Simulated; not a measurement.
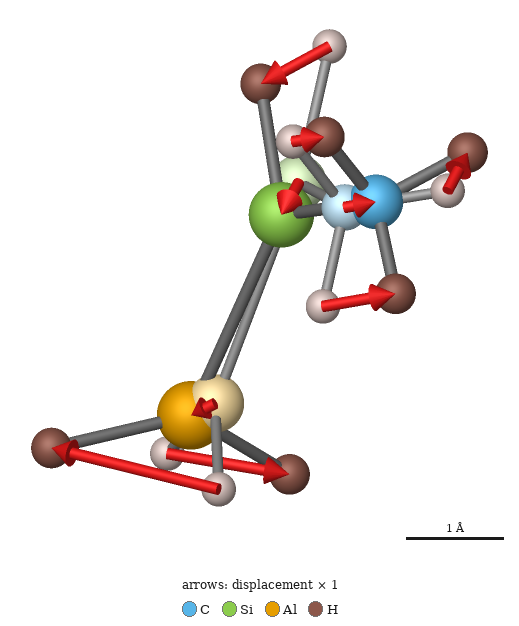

This is a relaxation of CH$_{6}$AlSi (charge +1). The starting structure is drawn faded, the final one solid; red arrows show the displacements, at their true length. The two geometries are superimposed by the best rigid fit.

The picture is a ball-and-stick view, seen from a free direction.

These are results of RKS PBE0-D4/def2-TZVP, not measurements.

Input file:
```yaml
crystal:
  periodic: [false, false, false]
  atoms:
    - {symbol: C, position_ang: [-0.684840, 1.086540, -0.583490]}
    - {symbol: Si, position_ang: [0.786560, -0.095260, -0.797040]}
    - {symbol: Al, position_ang: [0.592990, -1.532780, 1.261740]}
    - {symbol: H, position_ang: [-0.365300, 2.126560, -0.516000]}
    - {symbol: H, position_ang: [-1.246370, 0.856040, 0.329490]}
    - {symbol: H, position_ang: [-1.382960, 1.031070, -1.419790]}
    - {symbol: H, position_ang: [1.453530, 0.284460, -2.061020]}
    - {symbol: H, position_ang: [1.520200, -2.664920, 1.756650]}
    - {symbol: H, position_ang: [-0.673810, -1.091710, 2.029460]}
basis:
  gaussian: {orbitals: def2-TZVP}
total_charge: 1
hamiltonian: {xc: pbe0, dispersion: d4}
relax: {f_tol: 0.005, max_steps: 200}
```

Run as
```bash
dft run in.yaml --threads 2 --pin off --events-out ev --progress --plain --max-ram 4352MiB
```

Which element moves most?

Answer. Hydrogen: up to 1.98 Å, against 0.54 Å for silicon.

What did the optimiser do to the structure, and how much energy did it gain?

Answer. The largest move after the best rigid fit is that of H9, 1.98 Å. By element the largest moves are H 1.98 Å, Si 0.54 Å, C 0.34 Å, Al 0.30 Å. Some distances before and after: C1–Si2 1.899 → 1.831 Å, Al3–H8 1.545 → 1.568 Å, Al3–H9 1.546 → 1.567 Å, Si2–Al3 2.518 → 2.534 Å. Bond angles that change, for instance: Al3–Si2–H7 151.6° → 121.1°, C1–Si2–Al3 101.8° → 129.0°, Si2–Al3–H8 129.4° → 111.6°. Among other motions, groups turn about Si2–Al3 by about 85°. Over 22 accepted moves (23 points after the start) the energy falls by 45.0 kJ/mol. Largest force component: 1.5 eV/Å at the start, 0.0037 eV/Å at the end. The line search rejected the trial step at point 14 of the run, counted from 0. The run took 62 s on 2 threads of Arm Neoverse V1, on a shared host.
